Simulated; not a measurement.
# hcp Ti(0001) / fcc Al(111) interface: transmission and 2AR, part 2 of 3

Aim: the specific resistance of the hcp Ti(0001) / fcc Al(111) interface.

unnamed code; plane-wave DFT, PBE, PAW files; ballistic transport by layer matching (Landauer), zero bias; PAW set soft_1 (the session's first sound run).

So far, transmission per spin nearest the Fermi level: step 2 (transmission: PBE) 0.217.

### 6. Transmission: LDA

The functional changes to LDA at the same atoms, which shifts d bands against the Fermi level. To save time only the energies from -0.06 to 0.06 eV are solved. The mesh is 48×48 and the cutoff, the files' own for this level, 420 eV.

This step: plane-wave DFT, LDA, PAW files; ballistic transport by layer matching (Landauer), zero bias; PAW set soft_1.

Contents of input.yaml:

```yaml
crystal:
  lattice:
    - [2.9061735185, 0.0, 0.0]
    - [-1.4530867593, 2.5168200948, 0.0]
    - [0.0, 0.0, 49.3746506404]
  atoms:
    - { symbol: Ti, position: [0.0, 0.0, 0.0202533079] }
    - { symbol: Ti, position: [0.3333333333, 0.6666666667, 0.0691488429] }
    - { symbol: Ti, position: [0.0, 0.0, 0.1180443779] }
    - { symbol: Ti, position: [0.3333333333, 0.6666666667, 0.1669399129] }
    - { symbol: Ti, position: [0.0, 0.0, 0.215835448] }
    - { symbol: Ti, position: [0.3333333333, 0.6666666667, 0.264730983] }
    - { symbol: Ti, position: [0.0, 0.0, 0.313626518] }
    - { symbol: Ti, position: [0.3333333333, 0.6666666667, 0.362522053] }
    - { symbol: Ti, position: [0.0, 0.0, 0.4114175881] }
    - { symbol: Ti, position: [0.3333333333, 0.6666666667, 0.4603131231] }
    - { symbol: Ti, position: [0.0, 0.0, 0.5092086581] }
    - { symbol: Ti, position: [0.3333333333, 0.6666666667, 0.5581041932] }
    - { symbol: Al, position: [0.6666666667, 0.3333333333, 0.6055104929] }
    - { symbol: Al, position: [0.0, 0.0, 0.6514275573] }
    - { symbol: Al, position: [0.3333333333, 0.6666666667, 0.6973446217] }
    - { symbol: Al, position: [0.6666666667, 0.3333333333, 0.7432616861] }
    - { symbol: Al, position: [0.0, 0.0, 0.7891787505] }
    - { symbol: Al, position: [0.3333333333, 0.6666666667, 0.8350958149] }
    - { symbol: Al, position: [0.6666666667, 0.3333333333, 0.8810128793] }
    - { symbol: Al, position: [0.0, 0.0, 0.9269299437] }
    - { symbol: Al, position: [0.3333333333, 0.6666666667, 0.9728470081] }
kpoints:
  mp_grid: { grid: [15, 15, 1] }
hamiltonian:
  xc: lda
  pseudopotentials: { kind: paw, paw: { folder: soft_1 }, xc_functional: pbe }
scf:
  occupations: { method: fermi_dirac, width: 0.1 }
output:
  transmission:
    leads: [[5, 7], [15, 16]]
    kmesh: [48, 48]
    e_range: [-0.06, 0.06]
    de: 0.04
  write_potential: true
  write_density: true
  volumetric_format: npy
```

Started as:

```sh
> dft run input.yaml --threads 4 --pin off --max-ram 15360MiB --backend cpu --events-out ev --progress --plain --runs-dir out
```

Numbers of over 12 decimals in the logs are rounded to 6 here.

What it wrote:

```text
[...]
Crystal: 21 atoms, lattice volume = 361.142 Å³
Basis set: ecut = 420 eV, 7029 PW (Γ)
Bands: 107, of which v1, the nominal top of the filled ones, is band 86 counted from 1 (85 counted from 0)
Symmetry: 6 space group operations
[...]
k-points: 27 of 225 (time reversal used)
[...]
SCF iter   1: F=—  HF=-34025.970621 eV  |F-HF|=—  |Δ(HF+E_count)|=         —  Δρ=4.04e-2  dr2=1.03e3  ethr=3.10e-3  ⟨swp⟩=7.5  Hψ=11436  notcnv=0
[...]
SCF iter   9: F=-34019.481350 eV  HF=-34019.481350 eV  |F-HF|=4.09e-8  |Δ(HF+E_count)|=   1.98e-8  Δρ=9.38e-7  dr2=4.22e-8  ethr=5.85e-11  ⟨swp⟩=13.0  Hψ=9473  notcnv=0
the search or the solves at the SCF's close seem to have found levels that the self-consistency loop had missed (the run counts 1). By its estimate they hold 3.34e-9 electrons. The energies and the density leave them out; if the run goes on with those levels, later outputs use occupations computed again with them
SCF 1 converged in 9 iterations: F = -34019.481350 eV  dr2 = 4.22e-8
[...]
transmission: 806 of 8029 steps passed
transmission: 1612 of 8029 steps passed
[...]
transmission: 8029 of 8029 steps passed
SCF converged after 9 iterations
Free energy (F): -34019.481350 eV
[...]
Internal energy: -34018.818384 eV  (E = F + TS)
E sigma→0 (E₀):  -34019.149867 eV
Entropy (-TS):   -0.662966 eV (-31.570 meV/atom)
Fermi energy:    10.585584 eV
[...]
--- Band table (eV; the first three rows and the last of 27) ---
  k-point 0: bands = [... 82 lower, 11.1807, 11.3379, 11.3379, 11.3385, 11.3385, 11.3761, 11.3761, 11.3773, ... 17 higher]
  k-point 1: bands = [... 82 lower, 11.0793, 11.2492, 11.2539, 11.2990, 11.3259, 11.3882, 11.4131, 11.4138, ... 17 higher]
  k-point 2: bands = [... 82 lower, 10.8825, 11.0117, 11.0462, 11.1241, 11.1573, 11.2714, 11.3376, 11.4038, ... 17 higher]
  k-point 26: bands = [... 82 lower, 9.5279, 9.5436, 9.5497, 9.5503, 9.5605, 9.5828, 9.5853, 9.9748, ... 17 higher]
--- Transmission ---
  basis      : 61 plane waves across, 37 finite elements along
  points     : 217, standing for a mesh of 48 x 48
[...]
channels       : 6.015625e-1 a spin
[...]
slowest decay  : 0.0304 /Å at (0.4167, 0.1667)
[...]
channels       : 1.320747e0 a spin
[...]
slowest decay  : 0.0499 /Å at (0.3333, 0.3125)
  junction   : crystal 0 to crystal 1, 14.98 to 37.13 Å
    transmission   : 2.189035e-1 a spin
[...]
```

Run time: 77 s. Hardware: 4 threads of Arm Neoverse V1, shared host; peak memory 1.5 GiB.

This step gave:

```yaml
free_energy: -34019.4814 eV
energy_at_zero_smearing: -34019.1499 eV
fermi_energy: 10.59 eV
step_of_the_lead_s_potential: 7.5 meV
step_of_the_upper_lead_s_potential: 9.9 meV
```

Per spin. Transmission, zone mean against energy, zero at the Fermi level:

| energy (eV) | transmission, zone mean |
| --- | --- |
| -0.0600 | 0.209 |
| -0.0200 | 0.219 |
| 0.0200 | 0.232 |
| 0.0600 | 0.254 |

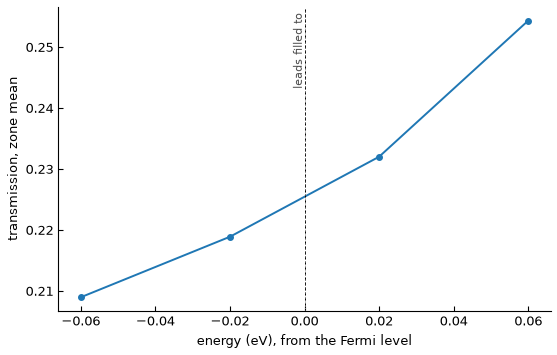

Transmission, zone mean, plotted against energy.

Over the solved energies the transmission per spin lies between 0.209 and 0.254, out of 0.625 channels of the lead on average (up to 0.677).

### 7. Resistance: LDA

This step: plane-wave DFT, LDA, PAW files; ballistic transport by layer matching (Landauer), zero bias; specific resistance of one interface, 1/T less the mean of the leads' 1/N; PAW set soft_1.

Numbers from this step:

* area resistance: 3.020 fΩ m²
* T over the leads' mean channel count: 0.2340
* twice the interface resistance (2AR, or 2AR* for magnets): 6.039 fΩ m²

Twice the interface resistance is 6.04 fΩ m² here, against 6.03 in the first run; 23.4 % of the two leads' mean channel count pass, 23.8 % before.

### 8. Transmission: r2SCAN, cutoff 500 eV

The same with r2SCAN, the dearer rung. To save time only the energies from -0.06 to 0.06 eV are solved. The mesh is 48×48 and the cutoff, the files' own for this level, 500 eV.

This step: plane-wave DFT, r2SCAN, PAW files; ballistic transport by layer matching (Landauer), zero bias; PAW set soft_1.

input.yaml, as its differences from that of step 6:

```diff
@@ -30,4 +30,4 @@
 hamiltonian:
-  xc: lda
-  pseudopotentials: { kind: paw, paw: { folder: soft_1 }, xc_functional: pbe }
+  xc: r2scan
+  pseudopotentials: { kind: paw, paw: { folder: soft_1 } }
 scf:
```

What it wrote:

```text
[...]
Crystal: 21 atoms, lattice volume = 361.142 Å³
Basis set: ecut = 500 eV, 9169 PW (Γ), exchange–correlation on 96×96×1500 points (64 copies of the dense FFT grid, shifted against one another)
Bands: 107, of which v1, the nominal top of the filled ones, is band 86 counted from 1 (85 counted from 0)
Symmetry: 6 space group operations
[...]
k-points: 27 of 225 (time reversal used)
[...]
SCF iter   1: F=—  HF=-34921.168300 eV  |F-HF|=—  |Δ(HF+E_count)|=         —  Δρ=4.62e-2  dr2=6.65e2  dr2_τ=2.29e-1  ethr=3.10e-3  ⟨swp⟩=7.7  Hψ=11813  notcnv=0
[...]
SCF iter  17: F=-34916.634300 eV  HF=-34916.634300 eV  |F-HF|=5.14e-8  |Δ(HF+E_count)|=   2.30e-9  Δρ=9.19e-7  dr2=5.31e-8  dr2_τ=2.07e-10  ethr=5.85e-11  ⟨swp⟩=1.0  Hψ=5940  notcnv=0
SCF 1 converged in 17 iterations: F = -34916.634300 eV  dr2 = 5.31e-8
[...]
transmission: 890 of 8897 steps passed
transmission: 1784 of 8897 steps passed
[...]
transmission: 8897 of 8897 steps passed
SCF converged after 17 iterations
Free energy (F): -34916.634300 eV
[...]
Internal energy: -34916.072148 eV  (E = F + TS)
E sigma→0 (E₀):  -34916.353224 eV
Entropy (-TS):   -0.562152 eV (-26.769 meV/atom)
Fermi energy:    10.893166 eV
[...]
--- Band table (eV; the first three rows and the last of 27) ---
  k-point 0: bands = [... 82 lower, 11.5584, 11.7653, 11.7653, 11.7659, 11.7659, 11.8035, 11.8035, 11.8058, ... 17 higher]
  k-point 1: bands = [... 82 lower, 11.4671, 11.6671, 11.6692, 11.7181, 11.7429, 11.8046, 11.8320, 11.8444, ... 17 higher]
  k-point 2: bands = [... 82 lower, 11.2588, 11.4013, 11.4347, 11.5096, 11.5531, 11.6702, 11.7338, 11.8060, ... 17 higher]
  k-point 26: bands = [... 82 lower, 9.7085, 9.7404, 9.7541, 9.7909, 9.8011, 9.8720, 9.8824, 10.2128, ... 17 higher]
--- Transmission ---
  basis      : 85 plane waves across, 41 finite elements along
  points     : 217, standing for a mesh of 48 x 48
[...]
channels       : 5.677083e-1 a spin
[...]
slowest decay  : 0.0139 /Å at (0.1667, 0.0833)
[...]
channels       : 1.234809e0 a spin
[...]
slowest decay  : 0.0183 /Å at (0.3333, 0.2917)
  junction   : crystal 0 to crystal 1, 14.98 to 37.13 Å
    transmission   : 2.099828e-1 a spin
[...]
```

Elapsed: 2.6 min, on 4 threads; peak memory 2.4 GiB.

Numbers from this step:

```yaml
free_energy: -34916.6343 eV
energy_at_zero_smearing: -34916.3532 eV
fermi_energy: 10.89 eV
step_of_the_lead_s_potential: 9 meV
step_of_the_upper_lead_s_potential: 6.5 meV
```

Per spin. Table of transmission, zone mean by energy, zero at the Fermi level:

| energy (eV) | transmission, zone mean |
| --- | --- |
| -0.0600 | 0.196 |
| -0.0200 | 0.210 |
| 0.0200 | 0.227 |
| 0.0600 | 0.245 |

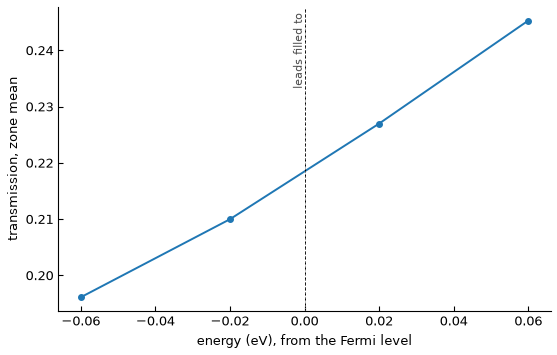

Transmission, zone mean against energy.

Over the solved energies the transmission per spin lies between 0.196 and 0.245, out of 0.587 channels of the lead on average (up to 0.625).

### 9. Resistance: r2SCAN

This step: plane-wave DFT, r2SCAN, PAW files; ballistic transport by layer matching (Landauer), zero bias; specific resistance of one interface, 1/T less the mean of the leads' 1/N; PAW set soft_1.

This step gave:

* area resistance: 3.112 fΩ m²
* T over the leads' mean channel count: 0.2410
* twice the interface resistance (2AR, or 2AR* for magnets): 6.225 fΩ m²

Twice the interface resistance is 6.22 fΩ m² here, against 6.03 in the first run; 24.1 % of the two leads' mean channel count pass, 23.8 % before.

### 10. Transmission: PBE on the lower metal's lattice, in plane spacing 2.95 Å, lattice of Ti

The common lattice is now the lower metal's own, which puts all the misfit on the upper one. To save time only the energies from -0.06 to 0.06 eV are solved. The mesh is 48×48 and the cutoff, the files' own for this level, 420 eV.

This step: plane-wave DFT, PBE, PAW files; ballistic transport by layer matching (Landauer), zero bias; PAW set soft_1.

The cell differs from the one that the last finished run ended in (a 2.906 → 2.950 Å, b 2.906 → 2.950 Å, c 49.375 → 47.918 Å).

Contents of input.yaml:

```yaml
crystal:
  lattice:
    - [2.95, 0.0, 0.0]
    - [-1.475, 2.5547749412, 0.0]
    - [0.0, 0.0, 47.9184857829]
  atoms:
    - { symbol: Ti, position: [0.0, 0.0, 0.020868773] }
    - { symbol: Ti, position: [0.3333333333, 0.6666666667, 0.069764308] }
    - { symbol: Ti, position: [0.0, 0.0, 0.118659843] }
    - { symbol: Ti, position: [0.3333333333, 0.6666666667, 0.167555378] }
    - { symbol: Ti, position: [0.0, 0.0, 0.2164509131] }
    - { symbol: Ti, position: [0.3333333333, 0.6666666667, 0.2653464481] }
    - { symbol: Ti, position: [0.0, 0.0, 0.3142419831] }
    - { symbol: Ti, position: [0.3333333333, 0.6666666667, 0.3631375181] }
    - { symbol: Ti, position: [0.0, 0.0, 0.4120330532] }
    - { symbol: Ti, position: [0.3333333333, 0.6666666667, 0.4609285882] }
    - { symbol: Ti, position: [0.0, 0.0, 0.5098241232] }
    - { symbol: Ti, position: [0.3333333333, 0.6666666667, 0.5587196582] }
    - { symbol: Al, position: [0.6666666667, 0.3333333333, 0.606125958] }
    - { symbol: Al, position: [0.0, 0.0, 0.6520430224] }
    - { symbol: Al, position: [0.3333333333, 0.6666666667, 0.6979600868] }
    - { symbol: Al, position: [0.6666666667, 0.3333333333, 0.7438771512] }
    - { symbol: Al, position: [0.0, 0.0, 0.7897942156] }
    - { symbol: Al, position: [0.3333333333, 0.6666666667, 0.83571128] }
    - { symbol: Al, position: [0.6666666667, 0.3333333333, 0.8816283444] }
    - { symbol: Al, position: [0.0, 0.0, 0.9275454088] }
    - { symbol: Al, position: [0.3333333333, 0.6666666667, 0.9734624732] }
kpoints:
  mp_grid: { grid: [15, 15, 1] }
hamiltonian:
  xc: pbe
  pseudopotentials: { kind: paw, paw: { folder: soft_1 } }
scf:
  occupations: { method: fermi_dirac, width: 0.1 }
output:
  transmission:
    leads: [[5, 7], [15, 16]]
    kmesh: [48, 48]
    e_range: [-0.06, 0.06]
    de: 0.04
  write_potential: true
  write_density: true
  volumetric_format: npy
```

What it wrote:

```text
[...]
Crystal: 21 atoms, lattice volume = 361.142 Å³
Basis set: ecut = 420 eV, 6905 PW (Γ)
Bands: 107, of which v1, the nominal top of the filled ones, is band 86 counted from 1 (85 counted from 0)
Symmetry: 6 space group operations
[...]
k-points: 27 of 225 (time reversal used)
[...]
SCF iter   1: F=—  HF=-34839.711277 eV  |F-HF|=—  |Δ(HF+E_count)|=         —  Δρ=4.01e-2  dr2=7.97e2  ethr=3.10e-3  ⟨swp⟩=7.9  Hψ=11149  notcnv=0
[...]
SCF iter   9: F=-34834.141967 eV  HF=-34834.141967 eV  |F-HF|=8.45e-9  |Δ(HF+E_count)|=   1.28e-8  Δρ=1.08e-6  dr2=9.85e-9  ethr=5.85e-11  ⟨swp⟩=12.0  Hψ=9274  notcnv=0
SCF 1 converged in 9 iterations: F = -34834.141967 eV  dr2 = 9.85e-9
[...]
transmission: 786 of 7812 steps passed
transmission: 1570 of 7812 steps passed
[...]
transmission: 7812 of 7812 steps passed
SCF converged after 9 iterations
Free energy (F): -34834.141967 eV
[...]
Internal energy: -34833.523643 eV  (E = F + TS)
E sigma→0 (E₀):  -34833.832805 eV
Entropy (-TS):   -0.618323 eV (-29.444 meV/atom)
Fermi energy:    10.861600 eV
[...]
--- Band table (eV; the first three rows and the last of 27) ---
  k-point 0: bands = [... 82 lower, 11.5119, 11.5119, 11.5329, 11.5620, 11.5620, 11.5652, 11.5652, 11.6285, ... 17 higher]
  k-point 1: bands = [... 82 lower, 11.4175, 11.4455, 11.4754, 11.5461, 11.5601, 11.5779, 11.5790, 11.6313, ... 17 higher]
  k-point 2: bands = [... 82 lower, 11.2178, 11.2958, 11.3584, 11.4173, 11.4772, 11.5856, 11.6601, 11.7577, ... 17 higher]
  k-point 26: bands = [... 82 lower, 9.7014, 9.7472, 9.7505, 9.7524, 9.7567, 9.8138, 9.8259, 10.1882, ... 17 higher]
--- Transmission ---
  basis      : 61 plane waves across, 36 finite elements along
  points     : 217, standing for a mesh of 48 x 48
[...]
channels       : 6.241319e-1 a spin
[...]
slowest decay  : 0.0140 /Å at (0.2292, 0.2292)
[...]
channels       : 1.266059e0 a spin
[...]
slowest decay  : 0.0530 /Å at (0.2917, 0.2917)
  junction   : crystal 0 to crystal 1, 14.58 to 36.05 Å
    transmission   : 2.229902e-1 a spin
[...]
```

Run time: 76 s. Hardware: 4 threads; peak memory 1.5 GiB; 4.9 min of CPU time.

Numbers from this step:

| Property | Result |
| --- | --- |
| free energy | -34834.1420 eV |
| energy at zero smearing | -34833.8328 eV |
| Fermi energy | 10.86 eV |
| cell area | 7.537 Å² |
| step of the lead's potential | 7.2 meV |
| step of the upper lead's potential | 13 meV |

Per spin. Table of transmission, zone mean by energy, zero at the Fermi level:

| energy (eV) | transmission, zone mean |
| --- | --- |
| -0.0600 | 0.205 |
| -0.0200 | 0.223 |
| 0.0200 | 0.244 |
| 0.0600 | 0.257 |

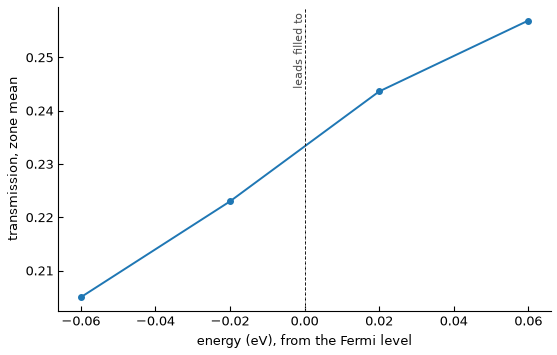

Transmission, zone mean, plotted against energy.

Over the solved energies the transmission per spin lies between 0.205 and 0.257, out of 0.639 channels of the lead on average (up to 0.677).

### 11. Resistance: PBE on the lower metal's lattice

This step: plane-wave DFT, PBE, PAW files; ballistic transport by layer matching (Landauer), zero bias; specific resistance of one interface, 1/T less the mean of the leads' 1/N; PAW set soft_1.

This step gave:

```
area resistance                                           : 3.048 fΩ m²
T over the leads' mean channel count                      : 0.2424
twice the interface resistance (2AR, or 2AR* for magnets) : 6.096 fΩ m²
```

Twice the interface resistance is 6.10 fΩ m² here, against 6.03 in the first run; 24.2 % of the two leads' mean channel count pass, 23.8 % before.

(Part 2 of 3 ends here.)

[Logs are printed without paths, hosts, clocks, repeated set-up lines and the standing remarks that a program may print on its own settings, such as how far it seeks lower states.]

[Hosts, paths, dates, database ids (printed as entryN), source tags and the programs' standing remarks are cut or masked in the printed files.]
